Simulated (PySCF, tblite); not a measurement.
**C₄H₇BrF₂Si: geometry, infrared bands and NMR shifts**

Aim: predict the infrared bands and NMR shifts of C₄H₇BrF₂Si (`FC(F)/C=C(\Br)C[SiH3]`).

Programs: tblite 0.8.0 and PySCF 2.14.0, with density-fitted response routines of our own. Each step states its level of theory. These are calculated values for one molecule in the gas phase, unless marked as measured. Atoms count from 0, in the outputs and in this text.

### 1 The molecule as given

15 atoms, charge 0, multiplicity 1; geometry from: force field or distance geometry start.

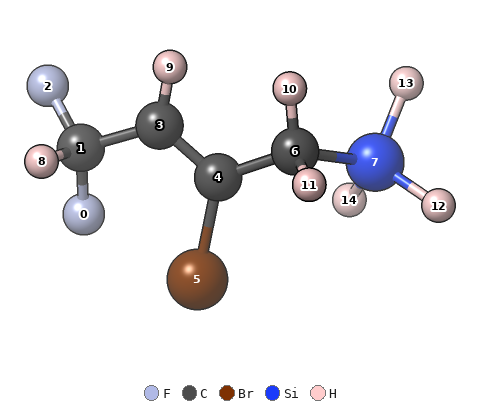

The starting geometry (fluorine light blue, carbon dark grey, bromine brown, silicon blue, hydrogen pink), atoms numbered; sticks join atoms by distance.

### 2 Geometry optimisation with GFN2-xTB

The job: settings as JSON, then the geometry in Å.

```
{"job": {"kind": "relax", "xc": "GFN2-xTB", "basis": "xTB"}, "charge": 0, "multiplicity": 1}
F     -2.665000    -0.895300     0.587800
C     -2.591900     0.045700    -0.412300
F     -3.220000    -0.330300    -1.564900
C     -1.177300     0.452900    -0.706900
C     -0.188500     0.228600     0.176700
Br    -0.654900    -0.618500     1.806800
C      1.200500     0.655300    -0.177700
Si     2.399800    -0.746200    -0.198200
H     -3.154600     0.939700    -0.037300
H     -0.935200     0.930200    -1.641700
H      1.168300     1.134100    -1.193000
H      1.552800     1.442800     0.537200
H      3.554100    -0.346000     0.642000
H      2.916600    -0.898700    -1.587700
H      1.790900    -1.986400     0.241600
```

On the command line:

```bash
$ OMP_NUM_THREADS=1 python probes_run.py task.json out
```

One launch serves the whole session: the jobs run in the order shown.

The program printed:

```text
step      E/eV     max force
  0    -744.33453    3.177
  1    -744.68384    2.142
  2    -744.92857    1.170
  3    -745.01842    0.768
  4    -745.07972    0.626
  5    -745.11272    0.522
  6    -745.13219    0.387
  7    -745.14901    0.318
  8    -745.15983    0.244
  9    -745.16598    0.160
 10    -745.16914    0.143
 11    -745.17166    0.144
 12    -745.17388    0.125
 13    -745.17558    0.091
 14    -745.17705    0.094
 15    -745.17870    0.124
 16    -745.18051    0.123
 17    -745.18212    0.108
 18    -745.18335    0.086
 19    -745.18449    0.095
 20    -745.18606    0.109
 21    -745.18844    0.124
 22    -745.19164    0.136
 23    -745.19504    0.170
 24    -745.19827    0.209
 25    -745.20178    0.187
 26    -745.20537    0.151
 27    -745.20926    0.190
 28    -745.21437    0.196
 29    -745.22066    0.246
 30    -745.22785    0.260
 31    -745.23452    0.236
 32    -745.23992    0.209
 33    -745.24155    0.309
 34    -745.24539    0.343
 35    -745.25127    0.207
 36    -745.25462    0.179
 37    -745.26705    0.224
 38    -745.27265    0.209
 39    -745.28084    0.205
 40    -745.28513    0.173
 41    -745.28862    0.134
 42    -745.29075    0.127
 43    -745.29255    0.132
 44    -745.29419    0.089
 45    -745.29532    0.068
 46    -745.29616    0.074
 47    -745.29740    0.059
 48    -745.29839    0.055
 49    -745.29904    0.045
 50    -745.29945    0.055
 51    -745.29983    0.054
 52    -745.30032    0.057
 53    -745.30095    0.065
 54    -745.30161    0.058
 55    -745.30220    0.048
 56    -745.30266    0.051
 57    -745.30308    0.055
 58    -745.30355    0.050
 59    -745.30403    0.055
 60    -745.30443    0.058
 61    -745.30476    0.061
 62    -745.30514    0.057
 63    -745.30572    0.064
 64    -745.30655    0.063
 65    -745.30709    0.063
 66    -745.30770    0.060
 67    -745.30834    0.057
 68    -745.30920    0.074
 69    -745.31007    0.068
 70    -745.31048    0.108
 71    -745.31121    0.135
 72    -745.31184    0.083
 73    -745.31311    0.041
 74    -745.31384    0.057
 75    -745.31456    0.061
 76    -745.31511    0.066
 77    -745.31579    0.065
 78    -745.31657    0.064
 79    -745.31743    0.049
 80    -745.31824    0.070
 81    -745.31904    0.082
 82    -745.31989    0.100
 83    -745.32060    0.063
 84    -745.32138    0.104
 85    -745.32200    0.053
 86    -745.32262    0.046
 87    -745.32293    0.047
 88    -745.32347    0.042
 89    -745.32376    0.030
 90    -745.32398    0.027
 91    -745.32416    0.025
 92    -745.32436    0.031
 93    -745.32452    0.031
 94    -745.32463    0.030
 95    -745.32473    0.028
 96    -745.32490    0.045
 97    -745.32530    0.069
 98    -745.32599    0.086
 99    -745.32681    0.075
100    -745.32752    0.048
101    -745.32789    0.068
102    -745.32810    0.054
103    -745.32840    0.039
104    -745.32905    0.082
105    -745.32941    0.053
106    -745.32979    0.046
107    -745.33006    0.045
108    -745.33042    0.038
109    -745.33074    0.037
110    -745.33091    0.038
111    -745.33108    0.042
112    -745.33123    0.028
113    -745.33142    0.041
114    -745.33152    0.043
115    -745.33172    0.042
116    -745.33184    0.032
117    -745.33196    0.026
118    -745.33204    0.023
119    -745.33210    0.023
120    -745.33216    0.021
121    -745.33223    0.024
122    -745.33233    0.039
123    -745.33250    0.067
124    -745.33281    0.088
125    -745.33325    0.108
126    -745.33383    0.071
127    -745.33432    0.069
128    -745.33480    0.055
129    -745.33510    0.050
130    -745.33586    0.095
131    -745.33659    0.077
132    -745.33767    0.157
133    -745.33932    0.167
134    -745.34017    0.191
135    -745.34171    0.086
136    -745.34293    0.087
137    -745.34369    0.133
138    -745.34457    0.086
139    -745.34518    0.058
140    -745.34613    0.089
141    -745.34701    0.077
142    -745.34825    0.113
143    -745.34960    0.106
144    -745.35035    0.147
145    -745.34970    0.245
146    -745.35351    0.115
147    -745.35499    0.065
148    -745.35215    0.305
149    -745.35778    0.055
150    -745.35899    0.057
151    -745.35769    0.273
152    -745.36135    0.056
153    -745.36217    0.053
154    -745.36325    0.127
155    -745.36414    0.042
156    -745.36466    0.033
157    -745.36553    0.036
158    -745.36587    0.056
159    -745.36623    0.041
160    -745.36676    0.055
161    -745.36732    0.050
162    -745.36720    0.073
163    -745.36776    0.040
164    -745.36786    0.030
165    -745.36802    0.023
166    -745.36817    0.030
167    -745.36831    0.028
168    -745.36841    0.028
169    -745.36846    0.021
170    -745.36850    0.020
171    -745.36857    0.022
172    -745.36863    0.027
173    -745.36867    0.025
174    -745.36872    0.021
175    -745.36880    0.024
176    -745.36893    0.030
177    -745.36913    0.036
178    -745.36942    0.053
179    -745.36978    0.055
180    -745.37019    0.061
181    -745.37064    0.048
182    -745.37116    0.060
183    -745.37182    0.063
184    -745.37263    0.084
185    -745.37349    0.081
186    -745.37308    0.214
187    -745.37311    0.156
188    -745.37461    0.089
189    -745.37547    0.045
190    -745.37588    0.073
191    -745.37642    0.093
192    -745.37701    0.053
193    -745.37728    0.054
194    -745.37758    0.035
195    -745.37772    0.055
196    -745.37788    0.036
197    -745.37800    0.033
198    -745.37816    0.026
199    -745.37826    0.026
200    -745.37835    0.027
201    -745.37839    0.020
202    -745.37845    0.018
203    -745.37849    0.020
204    -745.37855    0.012
205    -745.37857    0.010
206    -745.37860    0.006
```

Relaxation path: (not every step is listed)

```
step  energy from step 0 (eV)  largest force (eV/Å)
   0                   0.0000                3.1769
   1                  -0.3493                2.1420
   2                  -0.5940                1.1698
   3                  -0.6839                0.7677
   4                  -0.7452                0.6262
   5                  -0.7782                0.5218
   6                  -0.7977                0.3866
   7                  -0.8145                0.3178
   8                  -0.8253                0.2437
  27                  -0.8747                0.1897
  46                  -0.9616                0.0736
  65                  -0.9726                0.0633
  84                  -0.9869                0.1044
 103                  -0.9939                0.0391
 122                  -0.9978                0.0387
 141                  -1.0125                0.0770
 160                  -1.0322                0.0555
 179                  -1.0353                0.0549
 198                  -1.0436                0.0265
 201                  -1.0439                0.0200
 202                  -1.0439                0.0177
 203                  -1.0440                0.0195
 204                  -1.0440                0.0118
 205                  -1.0440                0.0103
 206                  -1.0441                0.0065
```

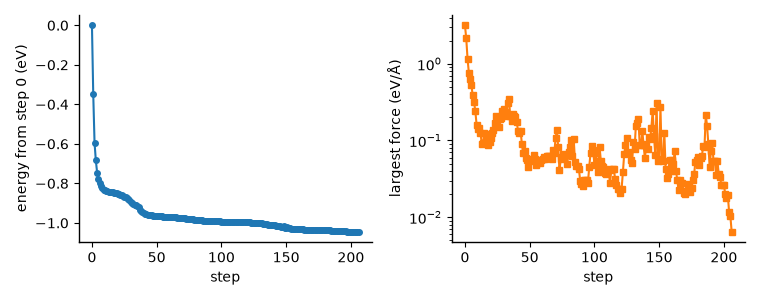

Energy and force, step by step.

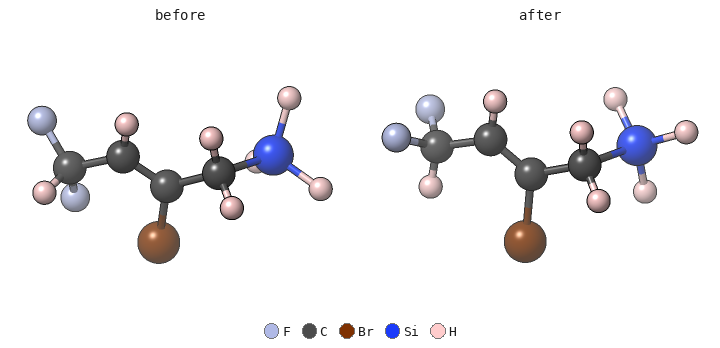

The geometry before (left) and after (right).

Close pairs (by a distance rule), those that changed most:

```
   bond  before (Å)  after (Å)  change (Å)
 C6–Si7       1.845      1.928      +0.083
 C6–H10       1.123      1.090      -0.033
 C6–H11       1.120      1.090      -0.031
Si7–H13       1.490      1.461      -0.029
  C4–C6       1.496      1.473      -0.022
Si7–H12       1.483      1.461      -0.022
  C1–H8       1.121      1.100      -0.021
  C3–C4       1.345      1.328      -0.017
```

The final coordinates are the input of the step that follows.

### 3 Vibrational analysis with GFN2-xTB

The job: settings as JSON, then the geometry in Å.

```
{"job": {"kind": "ir", "xc": "GFN2-xTB", "basis": "xTB"}, "charge": 0, "multiplicity": 1}
F     -2.785399    -1.244902    -1.233610
C     -2.538288    -0.087409    -0.558932
F     -3.395224     0.827724    -1.083414
C     -1.124953     0.342612    -0.760040
C     -0.181849     0.427190     0.171571
Br    -0.564398    -0.018317     1.989699
C      1.225163     0.790188    -0.072015
Si     2.348497    -0.776357    -0.084910
H     -2.820218    -0.247973     0.491633
H     -0.879281     0.594347    -1.782242
H      1.307914     1.305602    -1.028786
H      1.580226     1.464817     0.706876
H      3.679425    -0.305026    -0.460530
H      1.792684    -1.698168    -1.073464
H      2.351285    -1.366337     1.250597
```

The program printed:

```text
mode    cm-1     km/mol
  1      23.7      2.75
  2      41.6      0.49
  3      76.6      0.46
  4     108.4      0.56
  5     134.0      3.51
  6     156.5      0.34
  7     277.8      7.57
  8     375.4     15.51
  9     396.0      6.37
 10     445.1      3.87
 11     487.7      2.80
 12     505.8      4.89
 13     519.7     30.98
 14     575.7     25.39
 15     594.7     23.95
 16     713.7     34.86
 17     752.4    102.76
 18     771.3    175.00
 19     783.1    361.74
 20     793.5     83.47
 21     805.8     91.14
 22     989.2    190.68
 23    1023.2    137.74
 24    1062.3    123.20
 25    1130.0     47.22
 26    1133.6     46.11
 27    1187.8     75.58
 28    1223.0      0.61
 29    1247.8     17.43
 30    1308.5     11.28
 31    1452.6      9.22
 32    1686.4    132.75
 33    2293.0    148.28
 34    2299.6    356.47
 35    2308.9    243.39
 36    2910.0     38.15
 37    2990.3     23.84
 38    2995.9      7.38
 39    3081.9      4.59
```

The strongest bands and the atoms that carry them (share of the mass-weighted mode):

```
cm⁻¹  km/mol                         atoms
 771   175.0            H14 50 %, H13 38 %
 783   361.7  H14 40 %, H12 34 %, H13 19 %
 989   190.7              C1 63 %, F0 22 %
1023   137.7     C1 45 %, F2 19 %, C3 14 %
1686   132.8              C4 48 %, C3 48 %
2293   148.3            H13 63 %, H12 34 %
2300   356.5            H12 62 %, H13 34 %
2309   243.4                      H14 96 %
```

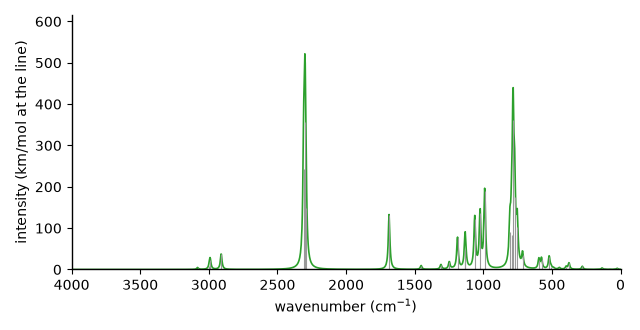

The infrared spectrum from these modes, unscaled. Lines are broadened to a width of 14 cm⁻¹ (Lorentzian).

### 4 NMR shieldings: PBE0/pcSseg-1

Settings changed since step 3:

```diff
@@ -1,2 +1,2 @@
-{"job": {"kind": "ir", "xc": "GFN2-xTB", "basis": "xTB"}, "charge": 0, "multiplicity": 1}
+{"job": {"kind": "nmr", "xc": "PBE0", "basis": "pcSseg-1"}, "charge": 0, "multiplicity": 1}
 F     -2.785399    -1.244902    -1.233610
```

Level: GIAO PBE0/pcSseg-1 NMR shielding, non-relativistic, gas phase.

The program printed:

```text
coarse grid: 62368 points
cycle   1  E = -3218.7311336540  dE = -2.968e-01  |g| = 9.822e-01  |ddm| = 3.647e+00
cycle   2  E = -3218.6622363853  dE =  6.890e-02  |g| = 1.062e+00  |ddm| = 1.038e+00
cycle   3  E = -3218.8228332813  dE = -1.606e-01  |g| = 2.024e-01  |ddm| = 7.324e-01
cycle   4  E = -3218.8285154557  dE = -5.682e-03  |g| = 5.836e-02  |ddm| = 1.629e-01
cycle   5  E = -3218.8290684218  dE = -5.530e-04  |g| = 2.107e-02  |ddm| = 6.956e-02
cycle   6  E = -3218.8291806842  dE = -1.123e-04  |g| = 4.717e-03  |ddm| = 2.158e-02
cycle   7  E = -3218.8291851643  dE = -4.480e-06  |g| = 1.380e-03  |ddm| = 5.158e-03
final grid: 130648 points
cycle   8  E = -3218.8291838876  dE =  5.486e-07  |g| = 2.082e-03  |ddm| = 4.547e-03
cycle   9  E = -3218.8291823954  dE =  1.492e-06  |g| = 3.231e-03  |ddm| = 5.969e-03
cycle  10  E = -3218.8291850465  dE = -2.651e-06  |g| = 2.417e-04  |ddm| = 3.437e-03
cycle  11  E = -3218.8291850608  dE = -1.431e-08  |g| = 5.842e-05  |ddm| = 2.743e-04
cycle  12  E = -3218.8291850615  dE = -6.748e-10  |g| = 1.079e-05  |ddm| = 5.451e-05
converged SCF energy = -3218.8291850615

GIAO shielding tensors (ppm)
atom      isotropic    diamagn.    paramagn.     s11        s22        s33       span
  0 F      299.192     470.624    -171.432    186.621    331.952    379.003    192.383
  1 C       65.257     241.642    -176.385     50.378     69.955     75.438     25.061
  2 F      303.208     467.954    -164.745    194.908    334.755    379.962    185.054
  3 C       58.716     254.592    -195.876    -42.097     86.640    131.604    173.701
  4 C       30.607     258.187    -227.580    -64.628     48.936    107.512    172.140
  5 Br    2047.690    3123.791   -1076.102   1504.123   1866.017   2772.931   1268.808
  6 C      157.076     250.481     -93.406    134.756    143.915    192.556     57.799
  7 Si     411.614     878.826    -467.211    373.150    406.141    455.552     82.402
  8 H       24.794      28.848      -4.054     21.262     23.287     29.832      8.570
  9 H       25.597      32.177      -6.581     23.267     23.978     29.545      6.278
 10 H       29.346      31.025      -1.679     24.605     27.938     35.496     10.892
 11 H       29.538      29.900      -0.362     25.037     29.010     34.567      9.530
 12 H       27.681      28.095      -0.414     24.371     24.968     33.704      9.333
 13 H       27.881      28.706      -0.825     24.365     26.726     32.552      8.187
 14 H       27.287      28.570      -1.283     22.925     27.899     31.038      8.113
```

It took 66 s on 1 thread of Arm Neoverse N1, shared host; peak memory 1 GiB.

The references, computed at this level on geometries of the same kind, shield at (ppm): ¹H TMS 31.72, ¹³C TMS 186.9, ²⁹Si TMS 349.2, ¹⁹F CFCl3 170.9, ⁷⁹Br HBr 2622. Their shielding less the atom's gives the shift. The references are single molecules in the gas phase, so shifts against H2O, NH3, PH3, H3PO4 or CFCl3 are not on the usual liquid scales and can be off by tens of ppm. Atoms listed in one row are averaged.

```
        atoms                                  environment  σ (ppm)  δ (ppm)  δ scaled to CDCl3
           C4              fully substituted alkene carbon     30.6    156.3              135.8
           C3                                    alkene CH     58.7    128.2              123.2
           C1                 allylic sp3 CH bonded to 2 F     65.3    121.7              116.8
           C6                 allylic sp3 CH2 bonded to Si    157.1     29.8               27.2
           H8  hydrogen on an allylic sp3 CH bonded to 2 F    24.79     6.92               6.63
           H9                     hydrogen on an alkene CH    25.60     6.12               5.88
H12, H13, H14            hydrogen on a silicon bonded to C    27.62     4.10                  –
     H10, H11  hydrogen on an allylic sp3 CH2 bonded to Si    29.44     2.27               2.25
       F0, F2                      fluorine of a CF2 group    301.2   -130.3                  –
          Br5                          bromine bonded to C     2048      574                  –
          Si7                     silicon bonded to C, 3 H    411.6    -62.5                  –
```

The scaled column applies a straight-line fit of computed shieldings to shifts measured in CDCl3, with any fitted terms for Cl, Br or S neighbours, and one for carbons that bear F (root-mean-square error 0.16 ppm for H, 1.9 ppm for C).

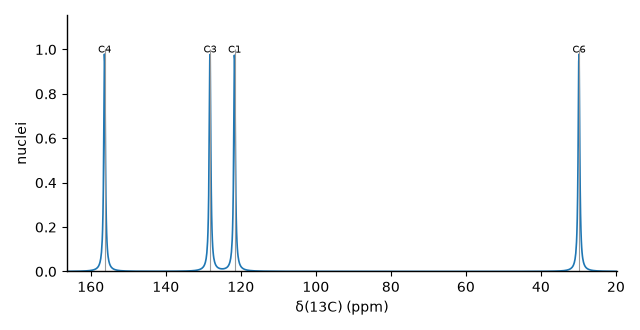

¹³C lines at the computed shifts, without couplings. Lines are broadened to a width of 0.51 ppm (Lorentzian).

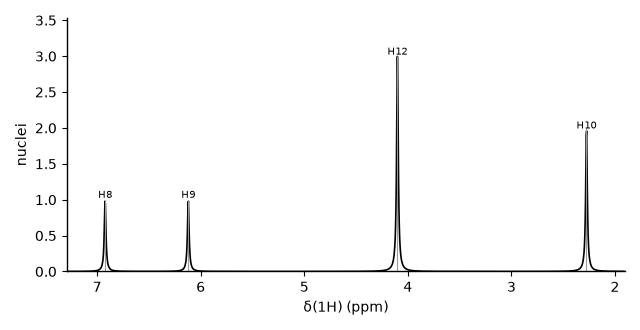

¹H lines at the computed shifts, without couplings. Lines are broadened to a width of 0.02 ppm (Lorentzian).

Charges from the same density, by scheme (e):

```
 atoms  Mulliken    IAO  Hirshfeld  ESP fit
F0, F2     -0.31  -0.31      -0.12    -0.23
    C1      0.57   0.44       0.14     0.43
    C3     -0.11  -0.22      -0.09    -0.23
    C4     -0.26  -0.02       0.02    -0.12
   Br5     -0.09   0.00       0.03     0.00
    C6     -0.37  -0.53      -0.16    -0.34
   Si7      0.52   0.62       0.32     0.40
```

Hirshfeld charges:

F0 -0.12; C1 0.14; F2 -0.11; C3 -0.09; C4 0.02; Br5 0.03; C6 -0.16; Si7 0.32; H8 0.03; H9 0.06; H10 0.06; H11 0.05; H12 -0.07; H13 -0.07; H14 -0.07

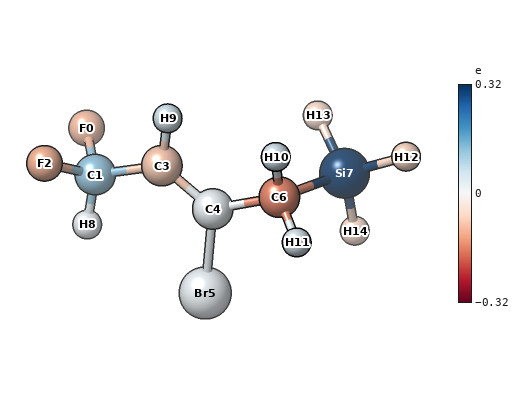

Hirshfeld charges, as colours on the atoms.

Mayer bond orders: F0–C1 0.94, C1–F2 0.94, C1–C3 1.04, C3–C4 1.75, C4–Br5 1.07, C4–C6 1.03, C6–Si7 0.86.

### 5 What came out

| quantity | value |
| --- | --- |
| strongest single infrared mode (GFN2-xTB) | 783 cm⁻¹, 362 km/mol |
| zero-point energy (GFN2-xTB) | 59.6 kcal/mol |
| ¹³C shifts against TMS (PBE0/pcSseg-1) | 156.3, 128.2, 121.7, 29.8 ppm |
| ¹H shifts against TMS (PBE0/pcSseg-1, means over atoms taken as alike) | 6.92, 6.12, 4.10, 2.27 ppm |
| ¹⁹F shifts against CFCl3 (PBE0/pcSseg-1, means over atoms taken as alike) | -130.3 ppm |
| ⁷⁹Br shifts against HBr (PBE0/pcSseg-1) | 574 ppm |
| ²⁹Si shifts against TMS (PBE0/pcSseg-1) | -62.5 ppm |

In words: Over 206 steps the energy fell by 1.044 eV; of the close pairs, C6–Si7 changed most, 1.845 to 1.928 Å. No mode is imaginary among the 39: a minimum at this level. The strongest single mode, at 783 cm⁻¹, moves mainly H14 and H12. GFN2-xTB is a fitted tight-binding method: band positions and strengths are rough. Its intensities can rank the bands wrongly. C4 stands next to heavy halogen, whose spin-orbit shielding this run leaves out, so the computed shift lies too far downfield, most of all for carbon beside Br or I. The most deshielded hydrogen is H8 (hydrogen on an allylic sp3 CH bonded to 2 F), at 6.92 ppm: its carbon carries F, an electronegative neighbour. At PBE0/pcSseg-1: The largest span, 1269 ppm, is at Br5, where the paramagnetic term is -1076 ppm. Spin-orbit coupling is left out, which matters for shieldings and couplings at and beside the heavy atoms.
